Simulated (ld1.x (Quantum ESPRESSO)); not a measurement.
**Pseudopotential generation for potassium: PAW, PBE**

Task: generate the file, and judge it by its errors in other configurations, its logarithmic derivatives, its ghosts and its cutoff.

The numbers are computed with ld1.x (Quantum ESPRESSO) 7.5 (PBE, scalar-relativistic, spin-unpolarised reference atom).

### Step 1. Settings

Typed settings, in words:

| Quantity | Value |
| --- | --- |
| element | potassium (K, Z = 19) |
| type | PAW |
| frozen core | [Ne] |
| valence charge | 9 |
| reference configuration | 3s2 3p6 4s1 4p0 |
| partial waves | 3s (bound): rcut 1.90, rcutus 2.40 bohr; 4s (bound): rcut 1.90, rcutus 2.40 bohr; 3p (bound): rcut 2.10, rcutus 2.30 bohr; 4p (bound, empty): rcut 2.10, rcutus 2.30 bohr; 3d channel at 0.35 Ry: rc 1.85 bohr |
| local potential | the d channel |
| core correction | Bessel-smoothed model core inside 1.90 bohr |
| augmentation charge | PSQ, inside the norm-conserving radii |

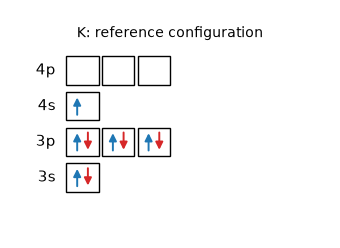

The outer shells as boxes. The arrows follow Hund's rule for the drawing; the calculation itself is spin-unpolarised.

### Step 2. Generation

K.in reads:

```
 &input
   title='K', zed=19., rel=1, dft='PBE', iswitch=3,
   config='[Ar] 3d-2 4s1 4p0',
   nld=3, rlderiv=2.60, eminld=-5.0, emaxld=5.0, deld=0.02
 /
 &inputp
   pseudotype=3, lpaw=.true., tm=.true., lloc=2,
   nlcc=.true., new_core_ps=.true., rcore=1.90,
   which_augfun='PSQ', rmatch_augfun_nc=.true.,
   file_pseudopw='K.UPF', file_wfcaegen='ae.wfc', file_wfcncgen='nc.wfc', file_beta='beta', file_chi='chi', file_wfcusgen='us.wfc'
 /
5
3S  1  0   2.00   0.00  1.90  2.40  0.0
4S  2  0   1.00   0.00  1.90  2.40  0.0
3P  2  1   6.00   0.00  2.10  2.30  0.0
4P  3  1   0.00   0.00  2.10  2.30  0.0
3D  3  2  -2.00   0.35  1.85  1.85  0.0
 &test
   configts(1)='3s2 3p6 4s1 4p0'
 /
```

Started as:

```bash
ld1.x < K.in > K.out
```

What the program wrote to K.out (without the banner and most projector matrices):

```text
     Program LD1 v.7.5
     --------------------------- All-electron run ----------------------------

     K
     scalar relativistic calculation

     atomic number is 19.00
     dft =PBE   lsd =0 sic =0 latt =0  beta=0.20 tr2=1.0E-14
     Exchange-correlation= PBE
                           (   1   4   3   4   0   0   0)
     mesh =1165 r(mesh) = 100.03909 a.u. xmin = -7.00 dx = 0.01250
     1 Ry =  13.60569312 eV, c = 137.03599908

     n l     nl                  e(Ry)          e(Ha)          e(eV)
     1 0     1S 1( 2.00)      -258.8808      -129.4404     -3522.2524
     2 0     2S 1( 2.00)       -25.9748       -12.9874      -353.4056
     2 1     2P 1( 6.00)       -20.5884       -10.2942      -280.1191
     3 0     3S 1( 2.00)        -2.5976        -1.2988       -35.3428
     3 1     3P 1( 6.00)        -1.3828        -0.6914       -18.8133
     4 0     4S 1( 1.00)        -0.1704        -0.0852        -2.3190
     4 1     4P 1( 0.00)        -0.0591        -0.0296        -0.8045

     final scf error:  5.6E-15 reached in  24 iterations

     Etot =   -1204.175386 Ry,    -602.087693 Ha,  -16383.640768 eV

     Ekin =    1211.394882 Ry,     605.697441 Ha,   16481.867017 eV
     Encl =   -2865.721864 Ry,   -1432.860932 Ha,  -38990.132255 eV
     Eh   =     516.863059 Ry,     258.431529 Ha,    7032.280166 eV
     Exc  =     -66.711463 Ry,     -33.355732 Ha,    -907.655696 eV

     normalization and overlap integrals

     s(1S/1S) =  1.000000  <r> =   0.0811  <r2> =    0.0088  r(max) =   0.0533
     s(2S/2S) =  1.000000  <r> =   0.3876  <r2> =    0.1781  r(max) =   0.3184
     s(2P/2P) =  1.000000  <r> =   0.3506  <r2> =    0.1524  r(max) =   0.2640
     s(3S/3S) =  1.000000  <r> =   1.2687  <r2> =    1.8646  r(max) =   1.0839
     s(3P/3P) =  1.000000  <r> =   1.4349  <r2> =    2.4503  r(max) =   1.1538
     s(4S/4S) =  1.000000  <r> =   5.0068  <r2> =   29.0044  r(max) =   4.1810
     s(4P/4P) =  1.000000  <r> =   7.1301  <r2> =   59.2675  r(max) =   5.7148

     ------------------------ End of All-electron run ------------------------

     --------------------- Generating PAW atomic setup --------------------

      Generating local pot.: lloc=2, matching radius rcloc =   1.8500

      Computing core charge for nlcc:

       r > 1.90 : true rho core
      Core charge pseudized with two Bessel functions
      Integrated core pseudo-charge :   0.00
      Wfc-us  3S rcutus= 2.412  Estimated cut-off energy=     9.54 Ry
      Wfc-us  4S rcutus= 2.412  Estimated cut-off energy=    19.73 Ry
      Wfc-us  3P rcutus= 2.295  Estimated cut-off energy=    15.84 Ry
      Wfc-us  4P rcutus= 2.295  Estimated cut-off energy=    29.18 Ry

     Required augmentation: PSQ   radius:    2.400000

     Q pseudized with Bessel functions
     Expected ecutrho=      66.4051 due to l1=  1   l2=  1

     Estimated PAW energy = -112.936636 Ryd

     The PAW screened D coefficients
     3.31081     3.03673     0.00000     0.00000
     3.03673     1.84536     0.00000     0.00000
     0.00000     0.00000     0.17702     0.32606
     0.00000     0.00000     0.32606     0.10391

     The PAW descreened D coefficients (US)
     3.92116     0.61640     0.00000     0.00000
     0.61640    -0.41811     0.00000     0.00000
     0.00000     0.00000     3.43933     0.28275
     0.00000     0.00000     0.28275    -0.13740

     ------------------- End of pseudopotential generation -------------------

     [... the all-electron block is printed once more ...]


     Computing logarithmic derivative in   2.58398
     Computing logarithmic derivative in   2.58398
     Computing the partial wave expansion
     R is outside the sphere for l=    0 j= 0.00
     R is outside the sphere for l=    0 j= 0.00
     R is outside the sphere for l=    1 j= 0.00
     R is outside the sphere for l=    1 j= 0.00
       no projector for channel:   2

     ---------------------- Testing the pseudopotential ----------------------

     K
     scalar relativistic calculation

     atomic number is 19.00   valence charge is  9.00
     dft = SLA  PW   PBX  PBC   lsd =0 sic =0 latt =0  beta=0.20 tr2=1.0E-14
     mesh =1165 r(mesh) = 100.03909 xmin = -7.00 dx = 0.01250

     n l     nl             e AE (Ry)        e PS (Ry)    De AE-PS (Ry)
     1 0     3S   1( 2.00)       -2.59765       -2.59764       -0.00001
     2 1     3P   1( 6.00)       -1.38276       -1.38275       -0.00001
     2 0     4S   1( 1.00)       -0.17044       -0.17044       -0.00000
     3 1     4P   1( 0.00)       -0.05913       -0.05913       -0.00000

     eps = 8.0E-15  iter =  4

     Etot =   -1204.175386 Ry,    -602.087693 Ha,  -16383.640768 eV
     Etotps =  -112.936634 Ry,     -56.468317 Ha,   -1536.581189 eV

     Ekin =      69.742176 Ry,      34.871088 Ha,     948.890648 eV
     Encl =    -161.558404 Ry,     -80.779202 Ha,   -2198.114067 eV
     Ehrt =      45.591069 Ry,      22.795535 Ha,     620.298098 eV
     Ecxc =     -66.711476 Ry,     -33.355738 Ha,    -907.655869 eV
     (Ecc =      -0.000842 Ry,      -0.000421 Ha,      -0.011454 eV)

     ---------------------- End of pseudopotential test ----------------------
```

Run time: 1.2 s. Hardware: 1 thread, shared host. (Generation and the later configuration tests together.)

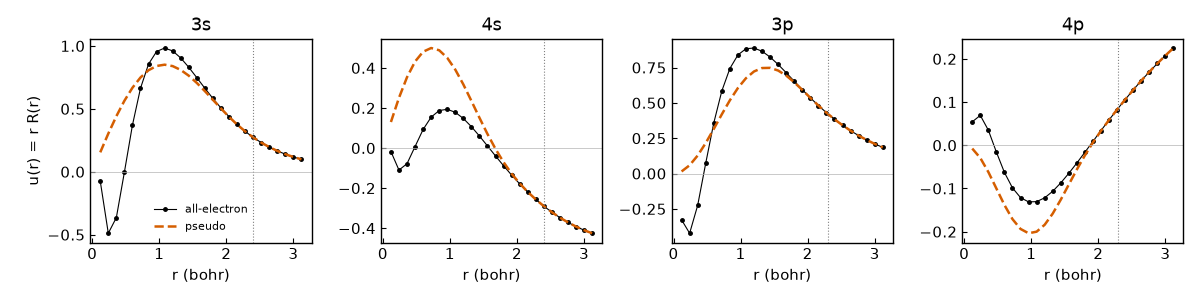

Bound waves of the atom and their pseudo partners (3s, 4s, 3p, 4p), with the matching radii dotted. The curves join 26 sampled radii, too few to resolve the innermost nodes.

### Step 3. Transferability test

K.test.in reads:

```
 &input
   title='K', zed=19., rel=1, dft='PBE', iswitch=2,
   config='[Ar] 3d-2 4s1 4p0'
 /
 &test
   file_pseudo='K.UPF', nconf=6,
   configts(1)='3s2 3p6 4s1 4p0',
   configts(2)='3s2 3p6 4s0 4p0',
   configts(3)='3s2 3p6 4s0.5 4p0',
   configts(4)='3s2 3p6 4s0 4p1',
   configts(5)='3s1 3p6 4s1 4p0',
   configts(6)='3s2 3p5 4s1 4p0'
 /
```

Started as:

```bash
ld1.x < K.test.in > K.test.out
```

K.test.out, the pseudopotential blocks, each with the warnings that came before it:

```text
     ---------------------- Testing the pseudopotential ----------------------

     K
     scalar relativistic calculation

     atomic number is 19.00   valence charge is  9.00
     dft =SLA  PW   PBX  PBC   lsd =0 sic =0 latt =0  beta=0.20 tr2=1.0E-14
     mesh =1165 r(mesh) = 100.03909 xmin = -7.00 dx = 0.01250

     n l     nl             e AE (Ry)        e PS (Ry)    De AE-PS (Ry)
     1 0     3S   1( 2.00)       -2.59765       -2.59764       -0.00001
     2 1     3P   1( 6.00)       -1.38276       -1.38275       -0.00001
     2 0     4S   1( 1.00)       -0.17044       -0.17044       -0.00000
     3 1     4P   1( 0.00)       -0.05913       -0.05913       -0.00000

     eps = 8.0E-15  iter =  4

     Etot =   -1204.175386 Ry,    -602.087693 Ha,  -16383.640768 eV
     Etotps =  -112.936634 Ry,     -56.468317 Ha,   -1536.581189 eV

     Ekin =      69.742176 Ry,      34.871088 Ha,     948.890648 eV
     Encl =    -161.558404 Ry,     -80.779202 Ha,   -2198.114067 eV
     Ehrt =      45.591069 Ry,      22.795535 Ha,     620.298098 eV
     Ecxc =     -66.711476 Ry,     -33.355738 Ha,    -907.655869 eV
     (Ecc =      -0.000842 Ry,      -0.000421 Ha,      -0.011454 eV)

     ---------------------- End of pseudopotential test ----------------------

     ---------------------- Testing the pseudopotential ----------------------

     K
     [...]
     n l     nl             e AE (Ry)        e PS (Ry)    De AE-PS (Ry)
     1 0     3S   1( 2.00)       -3.04669       -3.04643       -0.00025
     2 1     3P   1( 6.00)       -1.82895       -1.82875       -0.00020
     2 0     4S   1( 0.00)       -0.45678       -0.45683        0.00005
     3 1     4P   1( 0.00)       -0.27572       -0.27576        0.00004

     eps = 2.3E-15  iter =  9

     Etot =   -1203.858303 Ry,    -601.929152 Ha,  -16379.326636 eV
     Etotps =  -112.619548 Ry,     -56.309774 Ha,   -1532.267007 eV
     dEtot_ae =       0.317083 Ry
     dEtot_ps =       0.317087 Ry,   Delta E=      -0.000004 Ry

     [...]
     ---------------------- End of pseudopotential test ----------------------

     ---------------------- Testing the pseudopotential ----------------------

     K
     [...]
     n l     nl             e AE (Ry)        e PS (Ry)    De AE-PS (Ry)
     1 0     3S   1( 2.00)       -2.80496       -2.80483       -0.00013
     2 1     3P   1( 6.00)       -1.58916       -1.58905       -0.00011
     2 0     4S   1( 0.50)       -0.31483       -0.31482       -0.00001
     3 1     4P   1( 0.00)       -0.17550       -0.17549       -0.00001

     eps = 2.2E-15  iter = 14

     Etot =   -1204.054743 Ry,    -602.027371 Ha,  -16381.999332 eV
     Etotps =  -112.815992 Ry,     -56.407996 Ha,   -1534.939771 eV
     dEtot_ae =       0.120643 Ry
     dEtot_ps =       0.120642 Ry,   Delta E=       0.000001 Ry

     [...]
     ---------------------- End of pseudopotential test ----------------------

     ---------------------- Testing the pseudopotential ----------------------

     K
     [...]
     n l     nl             e AE (Ry)        e PS (Ry)    De AE-PS (Ry)
     1 0     3S   1( 2.00)       -2.70644       -2.70647        0.00003
     2 1     3P   1( 6.00)       -1.48995       -1.48997        0.00002
     2 0     4S   1( 0.00)       -0.21941       -0.21940       -0.00001
     3 1     4P   1( 1.00)       -0.10196       -0.10196       -0.00000

     eps = 2.3E-16  iter =  9

     Etot =   -1204.061261 Ry,    -602.030630 Ha,  -16382.088016 eV
     Etotps =  -112.822510 Ry,     -56.411255 Ha,   -1535.028452 eV
     dEtot_ae =       0.114125 Ry
     dEtot_ps =       0.114124 Ry,   Delta E=       0.000001 Ry

     [...]
     ---------------------- End of pseudopotential test ----------------------

     Warning: n=1, l=0 expected 0 nodes, found 1
     Warning: n=2, l=1 expected 0 nodes, found 1
     ---------------------- Testing the pseudopotential ----------------------

     K
     [...]
     n l     nl             e AE (Ry)        e PS (Ry)    De AE-PS (Ry)
     1 0     3S   1( 1.00)       -3.60095       -3.59123       -0.00972  !
     2 1     3P   1( 6.00)       -2.34480       -2.33583       -0.00897  !
     2 0     4S   1( 1.00)       -0.63555       -0.63499       -0.00056
     3 1     4P   1( 0.00)       -0.42586       -0.42491       -0.00095

     eps = 7.7E-15  iter = 36

     Etot =   -1201.088869 Ry,    -600.544435 Ha,  -16341.646569 eV
     Etotps =  -109.855144 Ry,     -54.927572 Ha,   -1494.655381 eV
     dEtot_ae =       3.086517 Ry
     dEtot_ps =       3.081490 Ry,   Delta E=       0.005027 Ry

     [...]
     ---------------------- End of pseudopotential test ----------------------

     ---------------------- Testing the pseudopotential ----------------------

     K
     [...]
     n l     nl             e AE (Ry)        e PS (Ry)    De AE-PS (Ry)
     1 0     3S   1( 2.00)       -3.56091       -3.55051       -0.01040  !
     2 1     3P   1( 5.00)       -2.30865       -2.29943       -0.00921  !
     2 0     4S   1( 1.00)       -0.63218       -0.63168       -0.00050
     3 1     4P   1( 0.00)       -0.42433       -0.42345       -0.00088

     eps = 9.4E-15  iter = 18

     Etot =   -1202.343089 Ry,    -601.171544 Ha,  -16358.711095 eV
     Etotps =  -111.108378 Ry,     -55.554189 Ha,   -1511.706500 eV
     dEtot_ae =       1.832297 Ry
     dEtot_ps =       1.828256 Ry,   Delta E=       0.004041 Ry

     [...]
     ---------------------- End of pseudopotential test ----------------------
```

Energies count from the reference configuration 3s2 3p6 4s1 4p0; the error is all-electron less pseudo. A star marks tests that logged a warning.

```csv
valence configuration,charge,ΔE all-electron (eV),error AE − PS (meV)
3s2 3p6 4s0 4p0,+1,4.314,-0.1
3s2 3p6 4s0.5 4p0,+0.5,1.641,0.0
3s2 3p6 4s0 4p1,0,1.553,0.0
3s1 3p6 4s1 4p0 *,+1,41.994,+68
3s2 3p5 4s1 4p0,+1,24.930,+55
```

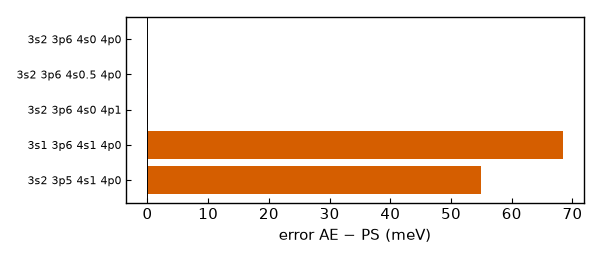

Error of the potential in each test configuration.

### Step 4. Does it scatter like the atom?

Taken from the files of the generation run. The phase is arctan(r·u′/u) with u = r·R, unwrapped, with energies in Ry. A pole is an energy at which the radial function vanishes at the test radius. The pseudo phase is shifted by a multiple of π to meet the all-electron one at the reference energy. Levels narrower than the energy grid can be missing from the poles. Left out: s, p, where the overlap operator is not positive , so their phases aren't trusted. The last column is the largest difference on the grid between −1 and +1 Ry.

| channel | radius (bohr) | reference (Ry) | poles AE | poles PS | window around the reference with phases within 0.05 rad (Ry) | largest difference near zero (rad) |
| --- | --- | --- | --- | --- | --- | --- |
| d | 2.58 | 0.35 | 0.92 | 0.92 | below 2.3 | 0.003 |

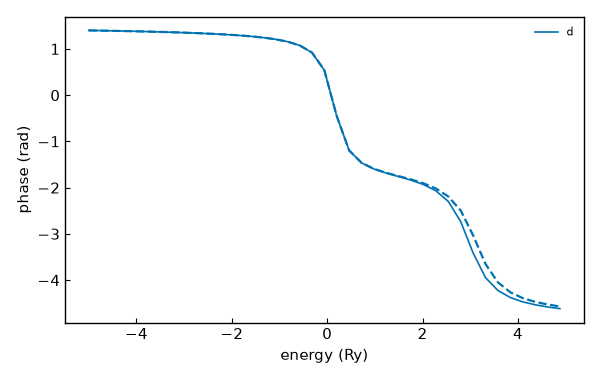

Phases by channel: all-electron solid, pseudo dashed.

### Step 5. Plane-wave convergence, by spherical Bessel functions

This step uses the generator's waves and projectors in a separate script. Basis: spherical Bessel functions vanishing at 20 bohr, q² up to the cutoff; potential fixed at the reference.

No cutoffs are read. The overlap operator is not positive in s, p (lowest eigenvalue -0.438), so the test is not defined there. The ghost test is not conclusive.

### Step 6. Results

| quantity | value |
| --- | --- |
| cutoffs | not determined |
| bound ghosts | not determined |
| largest test error (AE − PS) | +68 meV, for 3s1 3p6 4s1 4p0 (this test logged a warning) |
| largest phase difference near zero energy, channels read | 0.003 rad |
| lowest eigenvalue of the overlap (Bessel basis) | -0.438 (p) |
| density cutoff estimated by the generator | 66 Ry |

In words: The overlap operator is not positive definite in s, p, so a plane-wave run would break down once the basis is large enough. The worst unpolarised test, 3s1 3p6 4s1 4p0, is off by 68 meV on 42.0 eV; by total energies transferability rates as fair. No cutoffs are read. Ghosts could not be judged. Near zero energy the phases of the channels with partial waves that could be evaluated agree within 0.003 rad. These are tests on the free atom; a crystal test is still owed.
